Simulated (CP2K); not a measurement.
**Near-edge X-ray absorption of 2-cyanopyrrole by TDDFT**

Wanted: line positions and strengths at the C K edge of 2-cyanopyrrole.

Program: CP2K 2026.2. Level of theory: linear-response TDDFT with core-valence separation, all-electron GAPW. Results are calculated unless marked as measured.

### Step 1. The structure

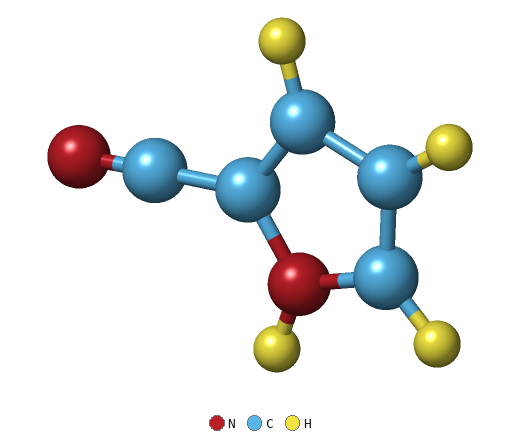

The cell as given, tilted (nitrogen red, carbon blue, hydrogen yellow).

Bond lengths: N1–C2 1.160 Å, C2–C3 1.421 Å, C3–C4 1.379 Å, C4–C5 1.417 Å, C5–C6 1.377 Å, C3–N7 1.372 Å, C6–N7 1.372 Å, C4–H8 1.083 Å, C5–H9 1.083 Å, C6–H10 1.082 Å, N7–H11 1.013 Å. Angles: N1–C2–C3 178.6°, C2–C3–C4 128.4°, C2–C3–N7 123.8°, C4–C3–N7 107.8°, C3–C4–C5 107.4°, C3–C4–H8 126.0°, C5–C4–H8 126.6°, C4–C5–C6 107.3°, C4–C5–H9 126.9°, C6–C5–H9 125.8°, C5–C6–N7 108.0°, C5–C6–H10 131.2°, N7–C6–H10 120.8°, C3–N7–C6 109.5°.

### Step 2. Relaxing the start structure

The start structure is a rough guess, built from the bonding pattern.

run.inp

```
&GLOBAL
  PROJECT mol
  RUN_TYPE GEO_OPT
  PRINT_LEVEL LOW
  PREFERRED_DIAG_LIBRARY SCALAPACK
&END GLOBAL
&MOTION
  &GEO_OPT
    OPTIMIZER BFGS
    MAX_ITER 60
    MAX_FORCE 6.0E-4
    MAX_DR 6.0E-3
    RMS_DR 3.0E-3
  &END GEO_OPT
&END MOTION
&FORCE_EVAL
  &DFT
    BASIS_SET_FILE_NAME BASIS_MOLOPT_UZH
    POTENTIAL_FILE_NAME POTENTIAL_UZH
    CHARGE 0
    &MGRID
      CUTOFF 320
      REL_CUTOFF 40
    &END MGRID
    &SCF
      EPS_SCF 1.0E-6
      MAX_SCF 60
    &END SCF
    &XC
      &XC_FUNCTIONAL PBE
      &END XC_FUNCTIONAL
    &END XC
  &END DFT
  &SUBSYS
    &CELL
      ABC 13 13 13
      PERIODIC XYZ
    &END CELL
    &TOPOLOGY
      &CENTER_COORDINATES
      &END CENTER_COORDINATES
    &END TOPOLOGY
    &COORD
      N     3.335800   -0.451800    0.326600
      C     2.198300   -0.256900    0.212600
      C     0.798300   -0.053000    0.074600
      C     0.115600    1.137600   -0.064400
      C    -1.263300    0.826400   -0.166700
      C    -1.381800   -0.543400   -0.087300
      N    -0.123300   -1.069100    0.059200
      H     0.558500    2.125900   -0.089900
      H    -2.080800    1.526800   -0.285500
      H    -2.250800   -1.187800   -0.122400
      H     0.093500   -2.054600    0.143300
    &END COORD
    &KIND N
      BASIS_SET TZV2P-MOLOPT-PBE-GTH-q5
      POTENTIAL GTH-PBE-q5
    &END KIND
    &KIND C
      BASIS_SET TZV2P-MOLOPT-PBE-GTH-q4
      POTENTIAL GTH-PBE-q4
    &END KIND
    &KIND H
      BASIS_SET TZV2P-MOLOPT-PBE-GTH-q1
      POTENTIAL GTH-PBE-q1
    &END KIND
  &END SUBSYS
&END FORCE_EVAL
```

On the command line:

```console
> OMP_NUM_THREADS=2 cp2k.psmp -i run.inp -o run.out
```

Numbers of over 12 decimals in the logs are rounded to 6 here.

Log:

```text
 [... set-up and first SCF ...]
    19 DIIS/Diag.  0.66E-06    1.5     0.00000064       -50.6719836332 -2.97E-12
  *** SCF run converged in    19 steps ***
  Electronic density on regular grids:        -34.0000000001       -0.0000000001
  Core density on regular grids:               33.9999999977       -0.0000000023
  Total charge density on r-space grids:       -0.0000000025
  Total charge density g-space grids:          -0.0000000025
  Overlap energy of the core charge distribution:               8.6538e-06
[...]
Total charge density on r-space grids:       -0.0000000019
  Total charge density g-space grids:          -0.0000000019
  Overlap energy of the core charge distribution:               7.20265e-06
  Self energy of the core charge distribution:               -121.978819
  Core Hamiltonian energy:                                     37.290755
  Hartree energy:                                              49.110611
  Exchange-correlation energy:                                -15.095789
  Total energy:                                               -50.673236
 ENERGY| Total FORCE_EVAL ( QS ) energy [hartree]            -50.673236
```

The job ended after 4.3 min (2 threads of Arm Neoverse V1, shared host; peak memory 1.2 GiB).

The optimisation converged. Bond lengths (Å): N1–C2 1.169, C2–C3 1.409, C3–C4 1.396, C3–N7 1.388, C4–C5 1.414, C5–C6 1.389, C6–N7 1.370, N–H 1.013, C–H 1.084.

### Step 3. C K edge, PBEh(45%), aug-cc-pVDZ

One atom of each bonding pattern is excited: C2 (bonded to C and N), C3 (bonded to 2 C and N), C4 (bonded to 2 C and H), C5 (bonded to 2 C and H) and C6 (bonded to C, N and H).

run.inp

```
&GLOBAL
  PROJECT mol
  RUN_TYPE ENERGY
  PRINT_LEVEL LOW
  PREFERRED_DIAG_LIBRARY SCALAPACK
&END GLOBAL
&FORCE_EVAL
  &DFT
    BASIS_SET_FILE_NAME EMSL_BASIS_SETS
    POTENTIAL_FILE_NAME POTENTIAL
    AUTO_BASIS RI_XAS MEDIUM
    CHARGE 0
    &MGRID
      CUTOFF 300
      REL_CUTOFF 50
      NGRIDS 5
    &END MGRID
    &QS
      METHOD GAPW
    &END QS
    &POISSON
      PERIODIC NONE
      PSOLVER WAVELET
    &END POISSON
    &SCF
      SCF_GUESS ATOMIC
      EPS_SCF 1.0E-07
      MAX_SCF 60
    &END SCF
    &XC
      &XC_FUNCTIONAL
        &HYB_GGA_XC_PBEH
          _BETA 0.45
        &END HYB_GGA_XC_PBEH
      &END XC_FUNCTIONAL
      &HF
        FRACTION 0.45
        &MEMORY
          MAX_MEMORY 4800
        &END MEMORY
      &END HF
    &END XC
    &XAS_TDP
      &DONOR_STATES
        DEFINE_EXCITED BY_INDEX
        ATOM_LIST 2 3 4 5 6
        STATE_TYPES 1s 1s 1s 1s 1s
        N_SEARCH 7
        LOCALIZE
      &END DONOR_STATES
      TAMM_DANCOFF T
      N_EXCITED 30
      GRID C 150 200
      &KERNEL
        RI_REGION 3
        &XC_FUNCTIONAL
          &HYB_GGA_XC_PBEH
            _BETA 0.45
          &END HYB_GGA_XC_PBEH
        &END XC_FUNCTIONAL
        &EXACT_EXCHANGE
          FRACTION 0.45
        &END EXACT_EXCHANGE
      &END KERNEL
    &END XAS_TDP
    &LOCALIZE
    &END LOCALIZE
  &END DFT
  &SUBSYS
    &CELL
      ABC 14 14 14
      PERIODIC NONE
    &END CELL
    &TOPOLOGY
      &CENTER_COORDINATES
      &END CENTER_COORDINATES
    &END TOPOLOGY
    &COORD
      N     3.341789   -0.448412    0.312332
      C     2.194815   -0.252581    0.196070
      C     0.810377   -0.026118    0.060290
      C     0.088908    1.162860   -0.057582
      C    -1.279932    0.817901   -0.146480
      C    -1.371312   -0.566615   -0.083077
      N    -0.103625   -1.070228    0.041398
      H     0.525243    2.154823   -0.075677
      H    -2.116016    1.500957   -0.245548
      H    -2.233481   -1.222413   -0.116670
      H     0.143235   -2.050174    0.114943
    &END COORD
    &KIND N
      BASIS_SET aug-cc-pVDZ
      POTENTIAL ALL
    &END KIND
    &KIND C
      BASIS_SET aug-cc-pVDZ
      POTENTIAL ALL
    &END KIND
    &KIND H
      BASIS_SET aug-cc-pVDZ
      POTENTIAL ALL
    &END KIND
  &END SUBSYS
&END FORCE_EVAL
```

Log:

```text
[banner, memory and clock lines left out]
 [... set-up lines ...]
 [... banner ...]
 TOTAL NUMBERS AND MAXIMUM NUMBERS
  Total number of            - Atomic kinds:                                   3
                             - Atoms:                                         11
                             - Shell sets:                                    76
                             - Shells:                                        83
                             - Primitive Cartesian functions:                147
                             - Cartesian basis functions:                    211
                             - Spherical basis functions:                    197
  Maximum angular momentum of the orbital basis functions:                     2
 SCF PARAMETERS         Density guess:                                    ATOMIC
                        max_scf:                                              60
                        max_scf_history:                                       0
                        max_diis:                                              4
                        eps_scf:                                        1.00E-07
                        eps_scf_history:                                0.00E+00
                        eps_diis:                                       1.00E-01
                        eps_eigval:                                     1.00E-05
                        level_shift [a.u.]:                             0.000000
                        Mixing method:                           DIRECT_P_MIXING
                        No outer SCF
 Extrapolation method: initial_guess
 Number of electrons:                                                         48
 Number of occupied orbitals:                                                 24
 Number of molecular orbitals:                                                24
 Number of orbital functions:                                                197
 Number of independent orbital functions:                                    197
 SCF WAVEFUNCTION OPTIMIZATION
  Step     Update method      Time    Convergence         Total energy    Change
     1 P_Mix/Diag. 0.40E+00   18.8     2.94022421      -304.2914371201 -3.04E+02
     2 P_Mix/Diag. 0.40E+00    4.0     1.98340913      -303.1712770975  1.12E+00
     3 P_Mix/Diag. 0.40E+00    4.1     0.98383590      -302.6559299517  5.15E-01
     4 P_Mix/Diag. 0.40E+00    4.2     0.57993558      -302.4059383299  2.50E-01
     5 P_Mix/Diag. 0.40E+00    4.2     0.31499724      -302.2779288404  1.28E-01
     6 P_Mix/Diag. 0.40E+00    4.1     0.17470687      -302.2092792884  6.86E-02
     7 P_Mix/Diag. 0.40E+00    4.2     0.09431705      -302.1711236348  3.82E-02
     8 DIIS/Diag.  0.29E-02    4.2     0.06482520      -302.1493640305  2.18E-02
     9 DIIS/Diag.  0.45E-03    4.2     0.00105514      -302.1184445171  3.09E-02
    10 DIIS/Diag.  0.30E-03    4.2     0.00189320      -302.1184448256 -3.08E-07
    11 DIIS/Diag.  0.29E-03    4.3     0.00047990      -302.1184449315 -1.06E-07
    12 DIIS/Diag.  0.15E-03    4.2     0.00021722      -302.1184449803 -4.88E-08
    13 DIIS/Diag.  0.38E-04    4.1     0.00001711      -302.1184449863 -6.06E-09
    14 DIIS/Diag.  0.51E-05    4.2     0.00000413      -302.1184449868 -4.52E-10
    15 DIIS/Diag.  0.32E-05    4.2     0.00000243      -302.1184449868 -2.59E-11
    16 DIIS/Diag.  0.13E-05    4.2     0.00000105      -302.1184449868 -1.21E-11
    17 DIIS/Diag.  0.14E-05    4.2     0.00000191      -302.1184449868 -7.96E-13
    18 DIIS/Diag.  0.73E-06    4.2     0.00000061      -302.1184449868 -6.82E-13
    19 DIIS/Diag.  0.23E-06    4.2     0.00000019      -302.1184449868  3.41E-13
    20 DIIS/Diag.  0.58E-07    4.1     0.00000002      -302.1184449868 -1.71E-13
  *** SCF run converged in    20 steps ***
  Electronic density on regular grids:        -34.9527573615       13.0472426385
  Core density on regular grids:               48.0000000000       -0.0000000000
  Hard and soft densities (Lebedev):         -250.8525440001     -237.8053009805
  Total Rho_soft + Rho1_hard - Rho1_soft      -48.0000003811
  Total charge density (r-space):              -0.0000003811
  Total Rho_soft + Rho0_soft (g-space):        -0.0000004423
  Overlap energy of the core charge distribution:               2.84013e-05
  Self energy of the core charge distribution:               -246.804782
  Core Hamiltonian energy:                                    -49.791367
  Hartree energy:                                              94.882728
  Exchange-correlation energy:                                 -9.277482
  Hartree-Fock Exchange energy:                               -18.208698
  GAPW| Exc from hard and soft atomic rho1:                   -14.530991
  GAPW| local Eh = 1 center integrals:                        -58.387880
  Total energy:                                              -302.118445
  !===========================================================================!
  !                              XAS TDP                                      !
  !    Starting TDDFPT driven X-rays absorption spectroscopy calculations     !
  !===========================================================================!
  # Create and initialize the XAS_TDP environment
 LOCALIZE| The spread relative to a set of orbitals is computed
[...]
[... set-up lines ...]
  XAS_TDP| Exact Exchange Kernel: Yes
  EXACT_EXCHANGE| Scale: 0.450
  EXACT_EXCHANGE| Potential : Coulomb
  EXACT_EXCHANGE| EPS_SCREENING: 1.0E-08
  XAS_TDP| Overlap matrix occupation:  1.00
  # Localizing core orbitals for better identification
    Spread Functional     sum_in -w_i ln(|z_in|^2)    sum_in w_i(1-|z_in|^2)
                          sum_in w_i(1-|z_in|^2)/n
    Initial Spread (Berry) :                 0.6545455301        0.6539546143
                                             0.0934220878
    Localization by iterative Jacobi rotation
    Localization  for spin   1 converged in      2 iterations
    Spread Functional     sum_in -w_i ln(|z_in|^2)    sum_in w_i(1-|z_in|^2)
                          sum_in w_i(1-|z_in|^2)/n
    Total Spread (Berry) :                   0.6341034604        0.6335535770
                                             0.0905076539
  # Diagonalize localized MOs wrt the KS matrix in the subspace of each excited
    atom for better donor state identification.
  # Assign the relevant subset of the    7  lowest energy MOs to excited atoms
                    Associated    Associated        Distance to   MO spread (Ang^2)
  Spin  MO index    atom index     atom kind    MO center (Ang)   -w_i ln(|z_ij|^2)
     1         3             3             C          8.989E-05           2.757E-02
     1         4             6             C          1.063E-04           2.757E-02
     1         5             2             C          2.352E-06           2.759E-02
     1         6             4             C          3.131E-05           2.757E-02
     1         7             5             C          2.324E-05           2.757E-02
  # Integrating the xc kernel on the atomic grids ...
      Excited atom, natoms in RI_REGION:
                 2                    7
                 3                    9
                 4                    8
                 5                    8
                 6                    8
  # Computing the RI 3-center Coulomb integrals ...
  # Computing the RI 3-center Exchange integrals for batch    1(/   3) of 2 atoms of kind: C
  # Start of calculations for donor state of type 1s for atom   4 of kind C
    The following localized MO(s) have been associated with the donor state(s)
    based on the overlap with the components of a minimal STO basis:
                                             Spin   MO index     overlap(sum)
                                                1          6          0.97847
    The next best overlap for spin 1 is 0.00000 for MO with index    1
    Mulliken population analysis retricted to the associated MO(s) yields:
                                                  Spin  MO index     charge
                                                     1         6      0.977
    Calculations done:
    First singlet XAS excitation energy (eV):                281.626385
  # Start of calculations for donor state of type 1s for atom   5 of kind C
    The following localized MO(s) have been associated with the donor state(s)
    based on the overlap with the components of a minimal STO basis:
                                             Spin   MO index     overlap(sum)
                                                1          7          0.98054
    The next best overlap for spin 1 is 0.00000 for MO with index    1
    Mulliken population analysis retricted to the associated MO(s) yields:
                                                  Spin  MO index     charge
                                                     1         7      0.979
    Calculations done:
    First singlet XAS excitation energy (eV):                282.338988
  # Computing the RI 3-center Exchange integrals for batch    2(/   3) of 1 atoms of kind: C
  # Start of calculations for donor state of type 1s for atom   6 of kind C
    The following localized MO(s) have been associated with the donor state(s)
    based on the overlap with the components of a minimal STO basis:
                                             Spin   MO index     overlap(sum)
                                                1          4          0.98649
    The next best overlap for spin 1 is 0.00000 for MO with index    1
    Mulliken population analysis retricted to the associated MO(s) yields:
                                                  Spin  MO index     charge
                                                     1         4      0.986
    Calculations done:
    First singlet XAS excitation energy (eV):                282.367829
  # Computing the RI 3-center Exchange integrals for batch    3(/   3) of 2 atoms of kind: C
  # Start of calculations for donor state of type 1s for atom   2 of kind C
    The following localized MO(s) have been associated with the donor state(s)
    based on the overlap with the components of a minimal STO basis:
                                             Spin   MO index     overlap(sum)
                                                1          5          0.99853
    The next best overlap for spin 1 is 0.00000 for MO with index    1
    Mulliken population analysis retricted to the associated MO(s) yields:
                                                  Spin  MO index     charge
                                                     1         5      0.999
    Calculations done:
    First singlet XAS excitation energy (eV):                282.295515
  # Start of calculations for donor state of type 1s for atom   3 of kind C
    The following localized MO(s) have been associated with the donor state(s)
    based on the overlap with the components of a minimal STO basis:
                                             Spin   MO index     overlap(sum)
                                                1          3          0.98647
    The next best overlap for spin 1 is 0.00000 for MO with index    1
    Mulliken population analysis retricted to the associated MO(s) yields:
                                                  Spin  MO index     charge
                                                     1         3      0.986
    Calculations done:
    First singlet XAS excitation energy (eV):                283.006582
  !===========================================================================!
  !     End of TDDFPT driven X-rays absorption spectroscopy calculations      !
  !===========================================================================!
 ENERGY| Total FORCE_EVAL ( QS ) energy [hartree]           -302.118445
```

The job ended after 2.1 min (2 threads; peak memory 2.4 GiB; 3.7 min of CPU time).

197 basis functions. The leading line of an atom is its first one with 35 % of the strongest within 2.5 eV of its lowest line over the strength cut. The first lines with a strength over 0.0015, states within 0.01 eV together:

```
                     atom  energy (eV)  states  strength, one atom
   C2 (bonded to C and N)       282.30       2              0.0930
                                286.39       1              0.0191
                                287.33       1              0.0054
                                287.35       1              0.0052
                                288.07       1              0.0015
                                288.91       1              0.0016
                                289.29       1              0.0029
 C3 (bonded to 2 C and N)       283.01       1              0.0350
                                285.23       1              0.0080
                                286.02       1              0.0028
                                287.02       1              0.0188
                                287.06       1              0.0023
                                287.47       1              0.0026
                                287.69       1              0.0023
 C4 (bonded to 2 C and H)       281.63       1              0.0482
                                284.59       1              0.0055
                                284.65       1              0.0082
                                285.13       1              0.0033
                                285.42       1              0.0063
                                286.04       1              0.0028
                                286.13       1              0.0017
 C5 (bonded to 2 C and H)       282.34       1              0.0497
                                283.19       1              0.0043
                                284.27       1              0.0083
                                284.98       1              0.0030
                                285.53       1              0.0026
                                285.81       2              0.0050
                                286.12       1              0.0016
C6 (bonded to C, N and H)       282.37       1              0.0521
                                285.05       1              0.0121
                                285.62       1              0.0041
                                285.99       1              0.0042
                                286.82       1              0.0035
                                286.85       1              0.0039
                                286.98       1              0.0022
```

On this uncorrected scale the thresholds (GW2X ionisation energy less its shift, from the run below) lie at C2 287.3, C3 287.9, C4 286.6, C5 286.3 and C6 287.5 eV; lines above them are discretised continuum.

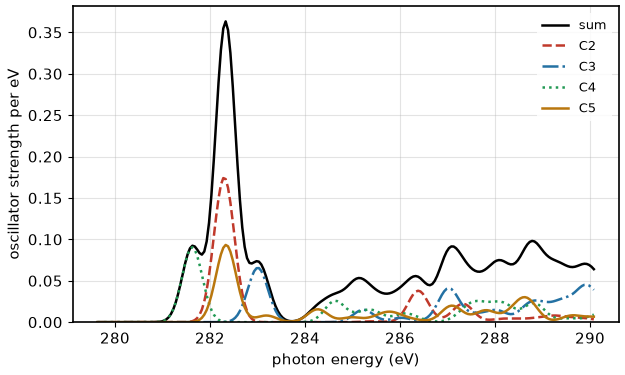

The C K spectrum of all atoms, Gaussian full width 0.5 eV.

[end of part 1 of 3]

[Banner, clock and machine lines of the logs are left out without a mark of their own.]

[Logs are printed without paths, hosts, clocks, repeated set-up lines and the standing remarks that a program may print on its own settings, such as how far it seeks lower states.]

[Hosts, paths, dates, database ids (printed as entryN), source tags and the programs' standing remarks are cut or masked in the printed files.]
